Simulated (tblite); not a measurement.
**C₇H₁₂BFSi: geometry relaxation (part 1 of 2)**

System: C₇H₁₂BFSi.
Method: GFN2-xTB geometry optimisation, gas phase (tblite 0.8.0).

It belongs to a series of runs on one base structure; here: H on Si replaced by allyl.

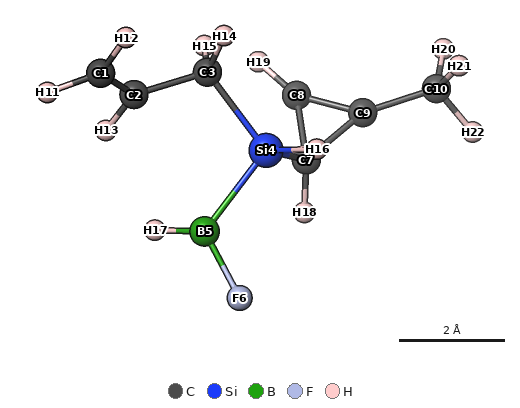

The structure as given in the input (ball-and-stick view, seen at a tilt; atoms are numbered from 1 in the order of the input). Bond lengths as drawn: B–F 1.44 Å, B–H 1.20 Å, B–Si 1.95 Å, C–C 1.34 to 1.50 Å, C–H 1.09 to 1.12 Å, C–Si 1.85 to 1.87 Å and H–Si 1.48 Å.

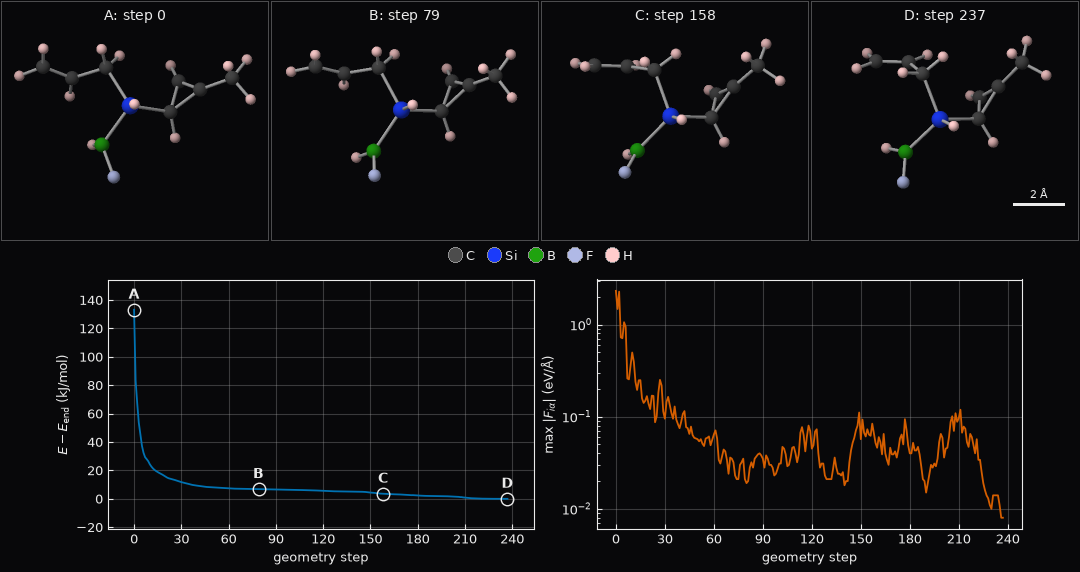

Frames of the relaxation (ball-and-stick view, seen on its broad side) above the curves, on which the letters mark them (steps are counted from 0).

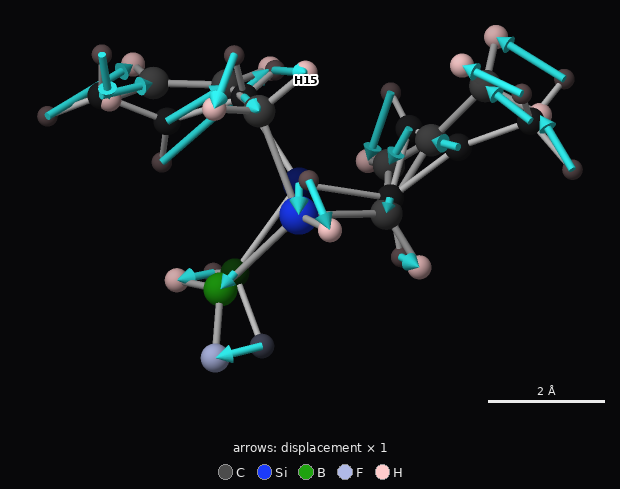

Start (faint) and end (solid) with the displacements as teal arrows, at true length (ball-and-stick view, seen on its broad side). The two geometries are laid on each other by the best rigid fit. H13 moves most after the best rigid fit: 2.50 Å. Largest moves by element: H 2.50 Å, C 1.23 Å, F 0.85 Å, Si 0.60 Å, B 0.39 Å. Distances before and after: B5–F6 1.441 → 1.319 Å, C3–Si4 1.870 → 1.930 Å, Si4–C7 1.850 → 1.905 Å, C8–C9 1.348 → 1.295 Å. Among the angles that change: C7–C9–C10 155.0° → 142.0°, Si4–B5–H17 113.7° → 126.7°, Si4–C7–C8 111.0° → 122.3°. The energy falls by 133.2 kJ/mol in 237 geometry steps. The largest force component goes from 2.3 to 0.008 eV/Å. (Atoms are counted from 1 in the order of the input.)

These pictures come from the run below.

### Input file
```
{"job": {"kind": "relax", "xc": "GFN2-xTB", "basis": "xTB"}, "charge": 0, "multiplicity": 1}
C     -3.717900     0.454800     0.579900
C     -2.618800     0.170800    -0.129300
C     -1.283400     0.754500     0.216900
Si    -0.070200    -0.609000     0.624200
B     -1.026800    -2.277100     0.283200
F     -0.327800    -3.476000     0.670900
C      1.369700    -0.628000    -0.536800
C      1.417400     0.616000    -1.344900
C      2.436300     0.401200    -0.489300
C      3.704100     1.009400     0.000000
H     -4.648300    -0.021500     0.265600
H     -3.677800     1.148900     1.429200
H     -2.734600    -0.534700    -0.946900
H     -1.433900     1.441500     1.075400
H     -0.952600     1.301900    -0.706600
H      0.298400    -0.541600     2.055800
H     -1.557800    -2.316200    -0.788000
H      1.638500    -1.609900    -0.936300
H      0.903200     1.201500    -2.100000
H      4.089300     1.816600    -0.670300
H      3.634500     1.444400     1.012900
H      4.548100     0.272000     0.032900
```

The first line tells a small driver script what to run in tblite; the rest is the geometry in Å.

Launched with:
```bash
OMP_NUM_THREADS=1 python <driver script> task.json out
```

### What the program printed
```
step      E/eV     max force
  0    -779.41683    3.163
  1    -779.93451    1.894
  2    -780.09915    2.464
  3    -780.24119    0.793
  4    -780.32704    0.814
  5    -780.40959    1.264
  6    -780.46100    1.004
  7    -780.49330    0.330
  8    -780.50731    0.275
  9    -780.52269    0.397
 10    -780.54494    0.512
 11    -780.56180    0.407
 12    -780.57543    0.292
 13    -780.58618    0.253
 14    -780.59477    0.248
 15    -780.60207    0.252
 16    -780.60849    0.166
 17    -780.61432    0.172
 18    -780.62077    0.189
 19    -780.62808    0.220
 20    -780.63554    0.184
 21    -780.64230    0.156
 22    -780.64741    0.174
 23    -780.65091    0.171
 24    -780.65379    0.115
 25    -780.65675    0.121
 26    -780.66019    0.188
 27    -780.66409    0.255
 28    -780.66799    0.232
 29    -780.67167    0.133
 30    -780.67520    0.132
 31    -780.67838    0.152
 32    -780.68111    0.180
 33    -780.68370    0.151
 34    -780.68650    0.135
 35    -780.68971    0.129
 36    -780.69299    0.167
 37    -780.69569    0.133
 38    -780.69768    0.089
 39    -780.69940    0.093
 40    -780.70109    0.133
 41    -780.70276    0.145
 42    -780.70443    0.120
 43    -780.70619    0.092
 44    -780.70800    0.097
 45    -780.70947    0.090
 46    -780.71051    0.082
 47    -780.71134    0.079
 48    -780.71211    0.078
 49    -780.71283    0.072
 50    -780.71354    0.065
 51    -780.71415    0.062
 52    -780.71485    0.064
 53    -780.71557    0.070
 54    -780.71629    0.063
 55    -780.71708    0.067
 56    -780.71796    0.086
 57    -780.71879    0.076
 58    -780.71949    0.055
 59    -780.72015    0.060
 60    -780.72095    0.081
 61    -780.72185    0.098
 62    -780.72254    0.070
 63    -780.72290    0.035
 64    -780.72312    0.033
 65    -780.72338    0.048
 66    -780.72374    0.063
 67    -780.72413    0.054
 68    -780.72443    0.036
 69    -780.72465    0.034
 70    -780.72484    0.042
 71    -780.72505    0.046
 72    -780.72527    0.039
 73    -780.72548    0.030
 74    -780.72564    0.025
 75    -780.72579    0.028
 76    -780.72595    0.036
 77    -780.72617    0.046
 78    -780.72642    0.046
 79    -780.72663    0.029
 80    -780.72676    0.022
 81    -780.72685    0.021
 82    -780.72698    0.038
 83    -780.72714    0.044
 84    -780.72733    0.033
 85    -780.72754    0.037
 86    -780.72779    0.038
 87    -780.72814    0.051
 88    -780.72855    0.053
 89    -780.72890    0.040
 90    -780.72915    0.037
 91    -780.72938    0.038
 92    -780.72966    0.052
 93    -780.72998    0.046
 94    -780.73028    0.041
 95    -780.73051    0.041
 96    -780.73072    0.033
 97    -780.73091    0.029
 98    -780.73108    0.028
 99    -780.73123    0.034
100    -780.73140    0.038
101    -780.73164    0.041
102    -780.73197    0.057
103    -780.73235    0.052
104    -780.73266    0.044
105    -780.73289    0.039
106    -780.73309    0.035
107    -780.73334    0.037
108    -780.73363    0.055
109    -780.73393    0.059
110    -780.73423    0.048
111    -780.73450    0.033
112    -780.73478    0.044
113    -780.73517    0.073
114    -780.73564    0.083
115    -780.73609    0.068
116    -780.73649    0.048
117    -780.73707    0.067
118    -780.73762    0.092
119    -780.73853    0.086
120    -780.73928    0.056
121    -780.73985    0.060
122    -780.74025    0.075
123    -780.74075    0.087
124    -780.74129    0.054
125    -780.74174    0.042
126    -780.74200    0.039
127    -780.74235    0.038
128    -780.74261    0.026
129    -780.74282    0.026
130    -780.74297    0.024
131    -780.74311    0.024
132    -780.74328    0.029
133    -780.74352    0.033
134    -780.74378    0.038
135    -780.74402    0.030
136    -780.74422    0.025
137    -780.74442    0.024
138    -780.74457    0.025
139    -780.74474    0.030
140    -780.74485    0.026
141    -780.74497    0.028
142    -780.74511    0.027
143    -780.74531    0.035
144    -780.74559    0.049
145    -780.74599    0.058
146    -780.74661    0.077
147    -780.74727    0.106
148    -780.74884    0.086
149    -780.75060    0.119
150    -780.75163    0.072
151    -780.75231    0.102
152    -780.75342    0.075
153    -780.75456    0.063
154    -780.75600    0.087
155    -780.75735    0.081
156    -780.75889    0.074
157    -780.75955    0.110
158    -780.76036    0.074
159    -780.76105    0.065
160    -780.76180    0.060
161    -780.76253    0.064
162    -780.76304    0.054
163    -780.76360    0.051
164    -780.76379    0.074
165    -780.76411    0.043
166    -780.76435    0.041
167    -780.76473    0.040
168    -780.76528    0.051
169    -780.76562    0.052
170    -780.76618    0.047
171    -780.76678    0.047
172    -780.76740    0.050
173    -780.76822    0.055
174    -780.76912    0.067
175    -780.76998    0.065
176    -780.77060    0.063
177    -780.77032    0.119
178    -780.77148    0.076
179    -780.77192    0.052
180    -780.77244    0.047
181    -780.77372    0.054
182    -780.77425    0.060
183    -780.77502    0.051
184    -780.77546    0.044
185    -780.77576    0.057
186    -780.77613    0.054
187    -780.77638    0.037
188    -780.77657    0.022
189    -780.77666    0.020
190    -780.77679    0.020
191    -780.77689    0.021
192    -780.77702    0.025
193    -780.77716    0.031
194    -780.77734    0.031
195    -780.77753    0.034
196    -780.77775    0.031
197    -780.77798    0.040
198    -780.77830    0.056
199    -780.77875    0.066
200    -780.77928    0.061
201    -780.77976    0.049
202    -780.78015    0.045
203    -780.78053    0.051
204    -780.78103    0.070
205    -780.78182    0.094
206    -780.78292    0.104
207    -780.78454    0.082
208    -780.78500    0.143
209    -780.78713    0.103
210    -780.78834    0.107
211    -780.79018    0.129
212    -780.79133    0.083
213    -780.79205    0.102
214    -780.79282    0.101
215    -780.79338    0.061
216    -780.79392    0.051
217    -780.79450    0.073
218    -780.79488    0.062
219    -780.79526    0.061
220    -780.79570    0.051
221    -780.79597    0.074
222    -780.79624    0.050
223    -780.79652    0.035
224    -780.79672    0.031
225    -780.79688    0.022
226    -780.79697    0.022
227    -780.79703    0.015
228    -780.79706    0.014
229    -780.79709    0.011
230    -780.79712    0.014
231    -780.79715    0.014
232    -780.79718    0.015
233    -780.79721    0.016
234    -780.79725    0.017
235    -780.79727    0.016
236    -780.79729    0.010
237    -780.79731    0.010
```

### Trajectory as extended XYZ (Å, eV, eV/Å), 10 of the 238 frames kept, from step=0 to step=237
```
22
Properties=species:S:1:pos:R:3:forces:R:3 step=0 energy=-779.41683
C    -3.7179    0.4548    0.5799    0.5200  -0.2380  -0.5180
C    -2.6188    0.1708   -0.1293   -0.9640   0.4400   0.9250
C    -1.2834    0.7545    0.2169   -0.7090   1.0360  -0.8970
Si   -0.0702   -0.6090    0.6242   -0.8110  -1.2490   2.1360
B    -1.0268   -2.2771    0.2832    2.2290  -2.1680  -0.5810
F    -0.3278   -3.4760    0.6709   -1.8100   2.1030  -0.7100
C     1.3697   -0.6280   -0.5368    0.2050  -1.1840   0.2680
C     1.4174    0.6160   -1.3449    2.2770   0.5270   0.2560
C     2.4363    0.4012   -0.4893   -0.9260   2.3210  -1.8290
C     3.7041    1.0094    0.0000    0.8920  -0.2900  -0.0940
H    -4.6483   -0.0215    0.2656    0.1850   0.4510   0.5180
H    -3.6778    1.1489    1.4292   -0.2860  -0.5160  -0.5400
H    -2.7346   -0.5347   -0.9469    0.3330   0.4080   0.0510
H    -1.4339    1.4415    1.0754    0.2490  -0.1700  -0.7790
H    -0.9526    1.3019   -0.7066   -0.1250  -0.0790   1.0130
H     0.2984   -0.5416    2.0558    0.2340   0.3430  -0.0350
H    -1.5578   -2.3162   -0.7880   -0.1460  -0.7830   0.6850
H     1.6385   -1.6099   -0.9363   -0.0360   0.1340  -0.3300
H     0.9032    1.2015   -2.1000    0.5300  -0.4990   0.4740
H     4.0893    1.8166   -0.6703   -0.7200  -0.5220   0.3210
H     3.6345    1.4444    1.0129   -0.2790  -0.3180  -0.4030
H     4.5481    0.2720    0.0329   -0.8420   0.2540   0.0700
22
Properties=species:S:1:pos:R:3:forces:R:3 step=26 energy=-780.66019
C    -3.7611    0.4882    0.6088    0.0370   0.0160  -0.0140
C    -2.6638    0.2849   -0.0999   -0.0590  -0.0530   0.0280
C    -1.2952    0.7499    0.2428   -0.0130   0.0190   0.0250
Si   -0.0759   -0.7032    0.6187   -0.1810  -0.0420  -0.0300
B    -0.8392   -2.4760    0.1935   -0.0400   0.0160  -0.0320
F    -0.4441   -3.5498    0.8436    0.0390  -0.0470   0.0910
C     1.3890   -0.5103   -0.5798    0.0170   0.0350  -0.0710
C     1.5020    0.6770   -1.5246    0.0720  -0.0340  -0.0140
C     2.3886    0.6257   -0.5802    0.0610  -0.0280  -0.0420
C     3.6548    1.0296    0.0385   -0.0520   0.0140  -0.0210
H    -4.7164    0.1029    0.2951   -0.0070  -0.0050   0.0010
H    -3.7617    1.0556    1.5234    0.0610   0.0280   0.0520
H    -2.7378   -0.2943   -1.0104    0.0420   0.0080  -0.0760
H    -1.3327    1.4331    1.0879   -0.0470   0.0340   0.0550
H    -0.8949    1.3106   -0.6019    0.0370   0.0170  -0.0380
H     0.3578   -0.4951    2.0146    0.0790   0.0120   0.0280
H    -1.5876   -2.7201   -0.6848   -0.0200  -0.0020  -0.0110
H     1.7665   -1.4607   -0.9676    0.0310  -0.0090  -0.0410
H     1.0926    1.1138   -2.4033    0.0090  -0.0020   0.0860
H     4.1140    1.8375   -0.5327   -0.0060  -0.0350   0.0630
H     3.5130    1.3561    1.0703   -0.0630  -0.0470  -0.0750
H     4.3218    0.1637    0.0464    0.0030   0.1050   0.0380
```

The GFN2-xTB geometry optimisation behind this (22 atoms in its input) took 7.8 s of wall time on one thread of Intel Xeon at 2.5 GHz, with a peak memory of 0.18 GiB. The host was shared with other jobs.
